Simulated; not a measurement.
**A defect in a wire: armchair graphene nanoribbon (N = 8, H edges), Mn in place of one C**

Aim: how much does this defect scatter, and at which energies?

Main program and level: unnamed code; DFT PBE, plane waves, PAW; relaxation of a wire's period, in the first sound run; inputs show where later runs differ.

### 1. Starting point

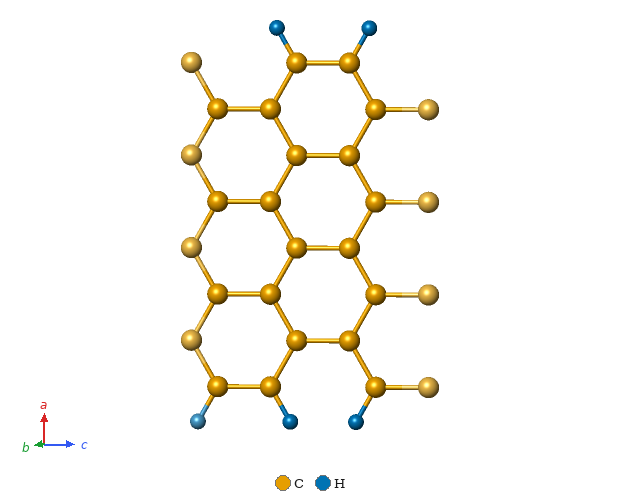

The starting structure, seen from the side, with the c axis across the page (carbon orange, hydrogen blue). Some periodic images of atoms are drawn too.

The cell holds 20 atoms: 16 C and 4 H. Cell: a = 17.462 Å, b = 7.000 Å, c = 4.260 Å, α = 90.0°, β = 90.0°, γ = 90.0°. Vacuum lies along a and b. The structure's axis is c.

### 2. The relaxed wire

Band widths follow the bond lengths, so the wire is relaxed first. The atoms and the third cell vector are free; the box across stays fixed as vacuum. A Fermi-Dirac smearing is set since the result may be a metal. The pressure printed is a third of the stress's trace over the whole box, vacuum included; only the stress along the axis is relaxed.

File input.yaml:

```yaml
crystal:
  lattice:
    - [17.462, 0.0, 0.0]
    - [0.0, 7.0, 0.0]
    - [0.0, 0.0, 4.26]
  atoms:
    - { symbol: C, position: [0.253501728, 0.5, 0.0] }
    - { symbol: C, position: [0.394351124, 0.5, 0.0] }
    - { symbol: C, position: [0.53520052, 0.5, 0.0] }
    - { symbol: C, position: [0.676049915, 0.5, 0.0] }
    - { symbol: C, position: [0.253501728, 0.5, 0.333333333] }
    - { symbol: C, position: [0.394351124, 0.5, 0.333333333] }
    - { symbol: C, position: [0.53520052, 0.5, 0.333333333] }
    - { symbol: C, position: [0.676049915, 0.5, 0.333333333] }
    - { symbol: H, position: [0.799541111, 0.5, 0.374413146] }
    - { symbol: H, position: [0.200435231, 0.5, 0.458920188] }
    - { symbol: C, position: [0.323926426, 0.5, 0.5] }
    - { symbol: C, position: [0.464775822, 0.5, 0.5] }
    - { symbol: C, position: [0.605625218, 0.5, 0.5] }
    - { symbol: C, position: [0.746474613, 0.5, 0.5] }
    - { symbol: C, position: [0.323926426, 0.5, 0.833333333] }
    - { symbol: C, position: [0.464775822, 0.5, 0.833333333] }
    - { symbol: C, position: [0.605625218, 0.5, 0.833333333] }
    - { symbol: C, position: [0.746474613, 0.5, 0.833333333] }
    - { symbol: H, position: [0.200435231, 0.5, 0.874413146] }
    - { symbol: H, position: [0.799541111, 0.5, 0.958920188] }
kpoints:
  mp_grid: { grid: [1, 1, 19] }
scf:
  occupations: { method: fermi_dirac, width: 0.05 }
hamiltonian:
  xc: pbe
relax:
  cell: { fix: [a, b, alpha, beta, gamma] }
  max_steps: 60
```

Command:

```console
dft run input.yaml --threads 16 --pin off --max-ram 61440MiB --backend cuda --events-out ev --progress --plain --runs-dir out --max-vram 78GiB
```

Numbers of over 12 decimals in the logs are rounded to 6 here.

What it wrote:

```text
Engine: dft, aarch64-unknown-linux-gnu
Pseudopotentials: kind: paw
Pseudopotential: C, paw, valence charge 4, recommended cutoff 420 eV (normal), C.paw
Pseudopotential: H, paw, valence charge 1, recommended cutoff 420 eV (normal), H.paw
Functional definition: PBE
  parameter kappa = 0.804
  parameter beta = 0.066725
  exchange = pbe_x(kappa = kappa, mu = beta*pi^2/3)
  correlation = pbe_c(beta = beta)
device memory: the entry about to start is reckoned to put 12.1 GiB on a device that reports 182.5 GiB free (of which the cap on the GPU budget leaves the run 78.0 GiB)
GPU FFT provider: cuFFT
GPU libraries: cuBLAS 13.8.1, cuFFT 12.4.0, cuSOLVER 12.3.2
GPU matrix products: emulated (plane waves: as basis.precision tells), large ones in fixed point in workspaces of 1.00 GiB
Crystal: 20 atoms, lattice volume = 520.717 Å³
Basis set: ecut = 420 eV, 10167 PW (Γ), exchange–correlation on 240×96×60 points (8 copies of the dense FFT grid, shifted against one another)
Bands: 54, of which v1, the nominal top of the filled ones, is band 34 counted from 1 (33 counted from 0)
Symmetry: 8 space group operations
Space group: Pmma (ITA 51), of the structure as read, at distance tolerance 8.0e-5 Å
k-points: 10 of 19
Non-local potential: C, projectors of the file, l = 0: 2, l = 1: 2, l = 2: 1
Non-local potential: H, projectors of the file, l = 0: 2, l = 1: 1
PAW form: soft (Blöchl's): semilocal exchange-correlation on the pseudo side does not see the compensation charge
PAW one-centre angular grid: C, 110 points (default); XC on 64 Gauss nodes
PAW one-centre angular grid: H, 110 points (default); XC on 64 Gauss nodes
Initial density: superposition of atomic densities (neutral atoms: chi_scale 0, normalization atom), corrected by the library's trained network
Initial wavefunctions: pseudopotential atomic-orbital guess
GPU buffer pool allocated for 172800 grid points (all kernels)
GPU transforms: local potential and band sums: pruned to the plane-wave sphere, on 120×45×30
Functional: x = pbe(κ = 0.804, μ = 0.219515), c = pbe(β = 0.066725)
SCF iter   1: F=—  HF=-4078.057824 eV  |F-HF|=—  |Δ(HF+E_count)|=         —  Δρ=2.43e-3  dr2=1.16e-1  ethr=1.77e-3  ⟨swp⟩=9.8  Hψ=3200  notcnv=0  defer=84
preconditioner: auto → Resta (q_TF=auto, 1.943 Å⁻¹)  ε∞=1.9  [insulator: Δε(μ)=0.228 eV  Ē_g=14.173 eV  σ=0.050 eV  W_gap=0.81  n_scr=72 (ndim 8)  ℏωp=13.4 eV  f_vac=0.622  D(μ)=0.36/eV (n_scr^D=0)  ε∞_Penn≈1.9  vacuum switching on, ρ_ref=1.5e-2 e/Å³]
SCF iter   2: F=—  HF=-4078.039941 eV  |F-HF|=—  |Δ(HF+E_count)|=   1.79e-2  Δρ=2.02e-3  dr2=4.48e-2  ethr=1.71e-4  ⟨swp⟩=2.5  Hψ=885  notcnv=0  defer=121
SCF iter   3: F=—  HF=-4078.032817 eV  |F-HF|=—  |Δ(HF+E_count)|=   7.12e-3  Δρ=9.25e-4  dr2=5.66e-3  ethr=6.59e-5  ⟨swp⟩=2.0  Hψ=697  notcnv=0  defer=121
SCF iter   4: F=—  HF=-4078.033047 eV  |F-HF|=—  |Δ(HF+E_count)|=   2.30e-4  Δρ=3.13e-4  dr2=5.97e-4  ethr=8.32e-6  ⟨swp⟩=2.2  Hψ=731  notcnv=0  defer=121
SCF iter   5: F=—  HF=-4078.033577 eV  |F-HF|=—  |Δ(HF+E_count)|=   5.30e-4  Δρ=9.27e-5  dr2=3.65e-5  ethr=8.78e-7  ⟨swp⟩=2.0  Hψ=774  notcnv=0  defer=121
SCF iter   6: F=—  HF=-4078.033675 eV  |F-HF|=—  |Δ(HF+E_count)|=   9.75e-5  Δρ=2.83e-5  dr2=3.37e-6  ethr=5.37e-8  ⟨swp⟩=2.3  Hψ=885  notcnv=0  defer=121
SCF iter   7: F=—  HF=-4078.033676 eV  |F-HF|=—  |Δ(HF+E_count)|=   1.31e-6  Δρ=6.04e-6  dr2=1.86e-7  ethr=4.96e-9  ⟨swp⟩=2.3  Hψ=717  notcnv=0  defer=121
SCF iter   8: F=-4078.033676 eV  HF=-4078.033676 eV  |F-HF|=4.23e-8  |Δ(HF+E_count)|=   7.71e-8  Δρ=2.48e-6  dr2=2.65e-8  ethr=1.47e-10  ⟨swp⟩=5.0  Hψ=1769  notcnv=0
SCF 1 converged in 8 iterations: F = -4078.033676 eV  dr2 = 2.65e-8
  greatest PAW one-centre occupation: 0.674 electrons in one spin orbital (limit 2), on the C atom at site 16 (counted from 0), in its partial waves of l = 0
relax step   1: F+E_penalty+E_count = -4078.03367619 eV  Δ(F+E_penalty+E_count) = +0.000e0 eV  max|allowed force component| = 2.438e0 eV/Å  Δτ_max = 0.0000 Å  P = +0.529 GPa  Ω = 520.717 Å³  fix = [a, b, alpha, beta, gamma]  reactions: a +0.604, b +0.105 GPa  (8 SCF iters, dr2 threshold 1.00e-7 eV, accepted)
device memory: the entry about to start is reckoned to put 12.0 GiB (of the 12.1 GiB reckoned in all, the device holds 0.1 GiB already) on a device that reports 182.3 GiB free (of which the cap on the GPU budget leaves the run 77.9 GiB)
GPU FFT provider: cuFFT
GPU libraries: cuBLAS 13.8.1, cuFFT 12.4.0, cuSOLVER 12.3.2
GPU matrix products: emulated (plane waves: as basis.precision tells), large ones in fixed point in workspaces of 1.00 GiB
Crystal: 20 atoms, lattice volume = 524.489 Å³
Basis set: ecut = 420 eV, 10275 PW (Γ), exchange–correlation on 240×96×60 points (8 copies of the dense FFT grid, shifted against one another)
Initial density: handed on by an earlier stage of this run
Initial wavefunctions: those handed on with the density
GPU buffer pool allocated for 172800 grid points (all kernels)
GPU transforms: local potential and band sums: pruned to the plane-wave sphere, on 120×45×30
iter 1 solved again at ethr=1.19e-4 eV; its pass at ethr=3.10e-3 eV (dr2=8.06e-2 eV) is discarded
SCF iter   1: F=—  HF=-4078.251709 eV  |F-HF|=—  |Δ(HF+E_count)|=         —  Δρ=4.59e-3  dr2=8.43e-2  ethr=1.19e-4  ⟨swp⟩=5.5  Hψ=2364  notcnv=0
preconditioner: auto → Resta (q_TF=auto, 1.941 Å⁻¹)  ε∞=1.9  [insulator: Δε(μ)=0.232 eV  Ē_g=13.878 eV  σ=0.050 eV  W_gap=0.82  n_scr=72 (ndim 8)  ℏωp=13.4 eV  f_vac=0.627  D(μ)=0.35/eV (n_scr^D=0)  ε∞_Penn≈1.9  vacuum switching on, ρ_ref=1.4e-2 e/Å³]
SCF iter   2: F=—  HF=-4078.232630 eV  |F-HF|=—  |Δ(HF+E_count)|=   1.91e-2  Δρ=1.94e-3  dr2=1.50e-2  ethr=1.19e-4  ⟨swp⟩=2.7  Hψ=980  notcnv=0
SCF iter   3: F=—  HF=-4078.231381 eV  |F-HF|=—  |Δ(HF+E_count)|=   1.25e-3  Δρ=9.07e-4  dr2=5.04e-3  ethr=2.20e-5  ⟨swp⟩=2.2  Hψ=868  notcnv=0  defer=1
SCF iter   4: F=—  HF=-4078.230830 eV  |F-HF|=—  |Δ(HF+E_count)|=   5.51e-4  Δρ=3.08e-4  dr2=4.23e-4  ethr=7.41e-6  ⟨swp⟩=2.1  Hψ=682  notcnv=0  defer=1
SCF iter   5: F=—  HF=-4078.231030 eV  |F-HF|=—  |Δ(HF+E_count)|=   2.00e-4  Δρ=9.67e-5  dr2=3.02e-5  ethr=6.22e-7  ⟨swp⟩=2.1  Hψ=752  notcnv=0  defer=1
SCF iter   6: F=-4078.231039 eV  HF=-4078.231039 eV  |F-HF|=6.45e-7  |Δ(HF+E_count)|=   8.90e-6  Δρ=2.08e-5  dr2=1.70e-6  ethr=2.94e-9  ⟨swp⟩=3.8  Hψ=2075  notcnv=0
SCF 2 converged in 6 iterations: F = -4078.231039 eV  dr2 = 1.70e-6
  greatest PAW one-centre occupation: 0.676 electrons in one spin orbital (limit 2), on the C atom at site 17 (counted from 0), in its partial waves of l = 0
[...]
relax step   6: F+E_penalty+E_count = -4078.24719173 eV  Δ(F+E_penalty+E_count) = -1.921e-6 eV  max|allowed force component| = 8.645e-4 eV/Å  Δτ_max = 0.0008 Å  P = +0.032 GPa  Ω = 525.115 Å³  energy of the carried Pulay correction = -4.505e-3 eV  fix = [a, b, alpha, beta, gamma]  reactions: a +0.003, b +0.094 GPa  (5 SCF iters, dr2 threshold 7.51e-9 eV, accepted)
device memory: the entry about to start is reckoned to put 12.1 GiB on a device that reports 182.4 GiB free (of which the cap on the GPU budget leaves the run 78.0 GiB)
GPU FFT provider: cuFFT
GPU libraries: cuBLAS 13.8.1, cuFFT 12.4.0, cuSOLVER 12.3.2
GPU matrix products: emulated (plane waves: as basis.precision tells), large ones in fixed point in workspaces of 1.00 GiB
Initial wavefunctions: pseudopotential atomic-orbital guess (no wavefunctions were taken with the density)
GPU buffer pool allocated for 172800 grid points (all kernels)
GPU transforms: local potential and band sums: pruned to the plane-wave sphere, on 120×45×30
iter 1 solved again at ethr=3.95e-7 eV; its pass at ethr=3.10e-3 eV (dr2=2.68e-4 eV) is discarded
SCF iter   1: F=—  HF=-4078.250552 eV  |F-HF|=—  |Δ(HF+E_count)|=         —  Δρ=4.96e-5  dr2=9.11e-7  ethr=3.95e-7  ⟨swp⟩=12.9  Hψ=6568  notcnv=0  defer=1
preconditioner: auto → Resta (q_TF=auto, 1.941 Å⁻¹)  ε∞=1.9  [insulator: Δε(μ)=0.256 eV  Ē_g=13.888 eV  σ=0.050 eV  W_gap=0.86  n_scr=72 (ndim 8)  ℏωp=13.4 eV  f_vac=0.625  D(μ)=0.28/eV (n_scr^D=0)  ε∞_Penn≈1.9  vacuum switching on, ρ_ref=1.4e-2 e/Å³]
SCF iter   2: F=—  HF=-4078.251275 eV  |F-HF|=—  |Δ(HF+E_count)|=   7.23e-4  Δρ=2.51e-5  dr2=2.27e-7  ethr=1.34e-9  ⟨swp⟩=3.0  Hψ=1057  notcnv=0  defer=1
SCF iter   3: F=—  HF=-4078.251573 eV  |F-HF|=—  |Δ(HF+E_count)|=   2.98e-4  Δρ=3.05e-6  dr2=2.33e-8  ethr=3.33e-10  ⟨swp⟩=2.5  Hψ=850  notcnv=0  defer=1
SCF iter   4: F=—  HF=-4078.251580 eV  |F-HF|=—  |Δ(HF+E_count)|=   6.75e-6  Δρ=7.23e-7  dr2=4.98e-9  ethr=3.42e-11  ⟨swp⟩=2.0  Hψ=729  notcnv=0  defer=1
SCF iter   5: F=—  HF=-4078.251580 eV  |F-HF|=—  |Δ(HF+E_count)|=   4.19e-8  Δρ=4.38e-7  dr2=9.64e-10  ethr=7.32e-12  ⟨swp⟩=2.0  Hψ=629  notcnv=0  defer=1
SCF iter   6: F=-4078.251580 eV  HF=-4078.251580 eV  |F-HF|=1.98e-10  |Δ(HF+E_count)|=   6.58e-9  Δρ=1.09e-7  dr2=8.47e-11  ethr=1.00e-12  ⟨swp⟩=21.7  Hψ=3831  notcnv=0
SCF 7 converged in 6 iterations: F = -4078.251580 eV  dr2 = 8.47e-11
relax step   7: F+E_penalty+E_count = -4078.25157967 eV  Δ(F+E_penalty+E_count) = -4.388e-3 eV  max|allowed force component| = 7.408e-4 eV/Å  Δτ_max = 0.0000 Å  P = +0.043 GPa  Ω = 525.115 Å³  fix = [a, b, alpha, beta, gamma]  reactions: a +0.001, b +0.116 GPa  stress off target by 1.21e-2 GPa on what of the cell is left free  SCF on the basis re-selected at this cell (its energy is not comparable with the rows above)  (6 SCF iters)
basis re-selected at this cell: Δ(F+E_penalty+E_count) = -4.388e-3 eV, ΔP = +0.010 GPa vs the last step (what re-selecting the basis moved, of the pressure what is left beyond the Pulay correction that the steps carried, after the strain that the cell walked since its last selection, with what the two solves' SCF thresholds leave and, on support functions, any second-order correction that the steps lacked; it is no m [...]
SCF converged after 6 iterations
Free energy (F): -4078.251580 eV
Harris-Foulkes:  -4078.251580 eV  (|F-HF|=1.98e-10)
Internal energy: -4078.248821 eV  (E = F + TS)
E sigma→0 (E₀):  -4078.250200 eV
Entropy (-TS):   -0.002759 eV (-0.138 meV/atom)
Fermi energy:    -0.805484 eV
--- Per-component energies (eV) ---
  E_band       = -659.093060
  E_kinetic    = 1505.387339
  E_local      = -13607.470350  (includes V_loc(G=0)·N_el)
  E_nonlocal   = 443.821245
  E_hartree    = 6052.631225
  E_xc         = -802.214442
  E_vxc        = -994.607219  (∫ρ·V_xc dr)
  E_paw        = -1591.635757  (= ΣΔE_a)
  E_vpaw       = -111.481114  (= ΣTr[D̂ρ^β])
  E_aug_tail   = -0.005428  (compensation charges beyond the density's cutoff)
  E_ewald      = 3921.237348
  E_smearing   = -0.002759  (= −TS)
  E_closure    = 0.000000  (closes the sum)
  Σ components = -4078.251580   (vs F -4078.251580, Δ=0.00e0)
--- Forces (eV/Å), atoms counted from 1 ---
  atom   1  C     -0.00066650    -0.00000000     0.00050500
  atom   2  C     -0.00025561     0.00000000    -0.00067421
  atom   3  C      0.00033478     0.00000000    -0.00065270
  atom   4  C      0.00003287     0.00000000    -0.00058231
  atom   5  C     -0.00066650     0.00000000    -0.00050500
  atom   6  C     -0.00025561    -0.00000000     0.00067421
  atom   7  C      0.00033478    -0.00000000     0.00065270
  atom   8  C      0.00003287    -0.00000000     0.00058231
  atom   9  H     -0.00074085    -0.00000000     0.00023797
  atom  10  H      0.00074085     0.00000000    -0.00023797
  atom  11  C     -0.00003287     0.00000000    -0.00058231
  atom  12  C     -0.00033478     0.00000000    -0.00065270
  atom  13  C      0.00025561     0.00000000    -0.00067421
  atom  14  C      0.00066650    -0.00000000     0.00050500
  atom  15  C     -0.00003287    -0.00000000     0.00058231
  atom  16  C     -0.00033478    -0.00000000     0.00065270
  atom  17  C      0.00025561    -0.00000000     0.00067421
  atom  18  C      0.00066650     0.00000000    -0.00050500
  atom  19  H      0.00074085    -0.00000000     0.00023797
  atom  20  H     -0.00074085     0.00000000    -0.00023797
  max |Σ_I F_I| component: 1.08e-19 eV/Å
--- Stress (GPa, compression-positive) ---
        0.000876      -0.000000      -0.000000
       -0.000000       0.115837      -0.000000
       -0.000000      -0.000000       0.012123
  P = ⅓ Tr σ = 0.0429 GPa (0.429 kbar)
--- Band table (eV; the first three rows and the last of 10) ---
  k-point 0: bands = [... 30 lower, -2.8645, -2.6767, -2.0432, -0.9333, -0.6776, 0.3065, 0.7949, 1.1544, ... 16 higher]
  k-point 1: bands = [... 30 lower, -2.9718, -2.6821, -2.1740, -1.2423, -0.3760, 0.4480, 0.9241, 1.1371, ... 16 higher]
  k-point 2: bands = [... 30 lower, -3.2553, -2.7047, -2.4922, -1.6547, 0.0149, 0.8023, 1.0903, 1.2723, ... 16 higher]
  k-point 9: bands = [... 30 lower, -4.6939, -4.3944, -3.5068, -3.3438, 1.2022, 1.3898, 2.6657, 3.0454, ... 16 higher]
--- Relaxed structure (6 steps of the walk, 6 accepted, 1 SCFs on fresh bases) ---
  F+E_penalty+E_count = -4078.25157967 eV   max|allowed force component| = 7.408e-4 eV/Å   (the final SCF, on the basis selected at the relaxed cell)
  cell:  # Å, volume = 525.1155 Å³
    - [17.462, 0, 0]
    - [0, 7.0, 0]
    - [0, 0, 4.295985]
  atoms:
    - { symbol: C, position: [0.254433, 0.500000, 0.00721839] }
    - { symbol: C, position: [0.393957, 0.500000, -0.000120094] }
    - { symbol: C, position: [0.535233, 0.500000, 0.000615228] }
    - { symbol: C, position: [0.676547, 0.500000, -0.000618285] }
    - { symbol: C, position: [0.254433, 0.500000, 0.326115] }
    - { symbol: C, position: [0.393957, 0.500000, 0.333453] }
    - { symbol: C, position: [0.535233, 0.500000, 0.332718] }
    - { symbol: C, position: [0.676547, 0.500000, 0.333952] }
    - { symbol: H, position: [0.800421, 0.500000, 0.387504] }
    - { symbol: H, position: [0.199556, 0.500000, 0.445829] }
    - { symbol: C, position: [0.323430, 0.500000, 0.499382] }
    - { symbol: C, position: [0.464743, 0.500000, 0.500615] }
    - { symbol: C, position: [0.606019, 0.500000, 0.499880] }
    - { symbol: C, position: [0.745543, 0.500000, 0.507218] }
    - { symbol: C, position: [0.323430, 0.500000, 0.833952] }
    - { symbol: C, position: [0.464743, 0.500000, 0.832718] }
    - { symbol: C, position: [0.606019, 0.500000, 0.833453] }
    - { symbol: C, position: [0.745543, 0.500000, 0.826115] }
    - { symbol: H, position: [0.199556, 0.500000, 0.887504] }
    - { symbol: H, position: [0.800421, 0.500000, 0.945829] }
```

Wall time 3 s (1 × NVIDIA GB200 with 16 threads of Arm Neoverse V2, shared host); peak memory 1.2 GiB; 12 s of CPU time.

Relaxation path:

```
step  energy less that of the first step (eV)  largest force component (eV/Å)  pressure (GPa)  volume (Å³)
   1                                   0.0000                          2.4377            0.53       520.72
   2                                  -0.1974                          0.7439            0.15       524.49
   3                                  -0.2134                          0.0457            0.07       525.02
   4                                  -0.2135                          0.0143            0.03       525.13
   5                                  -0.2135                          0.0110            0.04       525.10
   6                                  -0.2135                          0.0009            0.03       525.12
  7*                                  -0.2179                          0.0007            0.04       525.12
```

Relaxation steps marked * repeat the geometry before them on a plane-wave basis chosen anew for their cell, so energy and pressure can jump there.

Forces are held to the 8 operations that the run works with; a distortion that breaks them can't arise in this run.

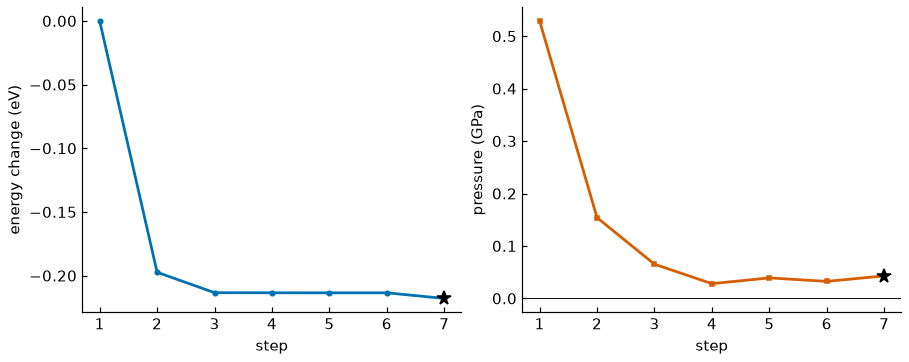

Energy and pressure along the relaxation. Stars mark steps on a basis chosen anew.

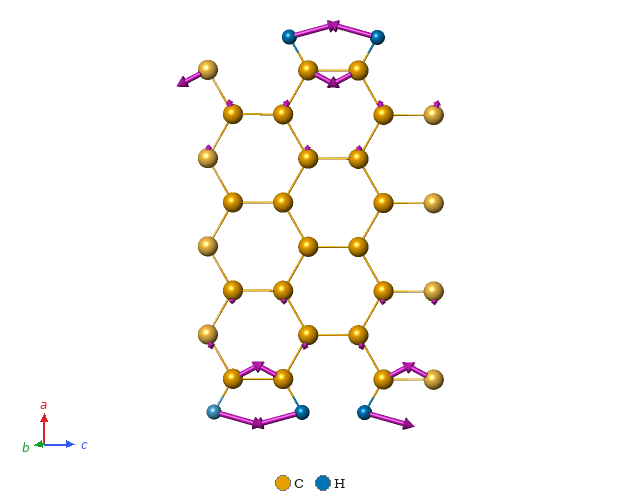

Displacements in the relaxation, exaggerated, measured against the changing cell; the longest in the cell stands for 0.06 Å. Some periodic images of atoms are drawn too.

```
cell as run  before  after  change
      c (Å)   4.260  4.296  +0.8 %
```

The atoms that moved most (Å, along periodic axes as changes of fractional coordinates times the final cell, across vacuum about the mean position):

```
atom      dx     dy      dz  length
 H10  -0.015  0.000  -0.056   0.058
 H20   0.015  0.000  -0.056   0.058
 H19  -0.015  0.000   0.056   0.058
  H9   0.015  0.000   0.056   0.058
  C1   0.016  0.000   0.031   0.035
  C5   0.016  0.000  -0.031   0.035
 C14  -0.016  0.000   0.031   0.035
 C18  -0.016  0.000  -0.031   0.035
```

Final coordinates:

```cif
data_structure
_symmetry_space_group_name_H-M 'P 1'
_symmetry_Int_Tables_number 1
_cell_length_a 17.4620
_cell_length_b 7.0000
_cell_length_c 4.2960
_cell_angle_alpha 90.000
_cell_angle_beta 90.000
_cell_angle_gamma 90.000
_cell_volume 525.12
loop_
_atom_site_label
_atom_site_type_symbol
_atom_site_fract_x
_atom_site_fract_y
_atom_site_fract_z
_atom_site_occupancy
C1 C 0.25443 0.50000 0.00722 1
C2 C 0.39396 0.50000 0.99988 1
C3 C 0.53523 0.50000 0.00062 1
C4 C 0.67655 0.50000 0.99938 1
C5 C 0.25443 0.50000 0.32611 1
C6 C 0.39396 0.50000 0.33345 1
C7 C 0.53523 0.50000 0.33272 1
C8 C 0.67655 0.50000 0.33395 1
H9 H 0.80042 0.50000 0.38750 1
H10 H 0.19956 0.50000 0.44583 1
C11 C 0.32343 0.50000 0.49938 1
C12 C 0.46474 0.50000 0.50062 1
C13 C 0.60602 0.50000 0.49988 1
C14 C 0.74554 0.50000 0.50722 1
C15 C 0.32343 0.50000 0.83395 1
C16 C 0.46474 0.50000 0.83272 1
C17 C 0.60602 0.50000 0.83345 1
C18 C 0.74554 0.50000 0.82611 1
H19 H 0.19956 0.50000 0.88750 1
H20 H 0.80042 0.50000 0.94583 1
```

Numbers from this step:

* energy at zero smearing: -4078.2502 eV
* cell length along the wire: 4.296 Å

The cell's length comes to 4.296 Å with spin left out.

(Part 1 of 4 ends here.)

[Logs are printed without paths, hosts, clocks, repeated set-up lines and the standing remarks that a program may print on its own settings, such as how far it seeks lower states.]

[Hosts, paths, dates, database ids (printed as entryN), source tags and the programs' standing remarks are cut or masked in the printed files.]
